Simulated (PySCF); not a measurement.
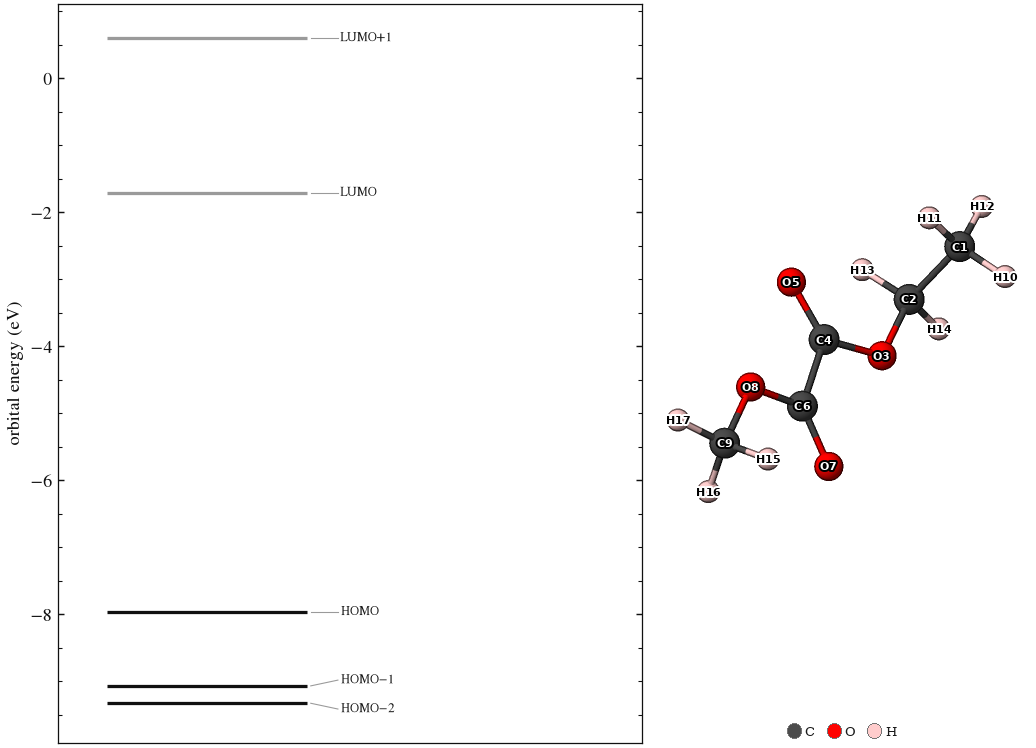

C₅H₈O₄, SMILES CCOC(=O)C(=O)OC. Kohn-Sham orbital energies near the frontier, PBE0/def2-SVPD in PySCF, at a GFN2-xTB geometry (no frequency check), isolated molecule; empty levels in grey, levels within 0.03 eV side by side.

Q: Where do the frontier orbitals lie?

A: HOMO at −7.97 eV, LUMO at −1.71 eV, 6.26 eV apart.

Q: On which atoms do HOMO and LUMO mostly sit?

A: HOMO: O5 36 %, O7 35 %, C6 7 %. LUMO: C4 21 %, C6 21 %, O7 19 % (Löwdin shares).

Q: List the levels with the atoms that carry most of them (a dash for levels above zero or within 0.03 eV of another, where shares mean little).

A:
```csv
orbital,energy (eV),Löwdin shares
LUMO+1,0.60,–
LUMO,−1.71,"C4 21 %, C6 21 %, O7 19 %"
HOMO,−7.97,"O5 36 %, O7 35 %, C6 7 %"
HOMO−1,−9.07,"O3 29 %, O5 19 %, O8 13 %"
HOMO−2,−9.33,"O8 31 %, O7 19 %, O3 11 %"
```

Caveats: the tight-binding geometry is rougher than a DFT one and adds to the error; one conformer of a flexible molecule; empty levels above zero depend strongly on the basis.

Cost: the TDDFT PBE0/def2-SVPD run behind this (17 atoms in its input) took 72 s on one thread of Arm Neoverse V1, with a peak memory of 0.98 GiB. The host was shared with other jobs.
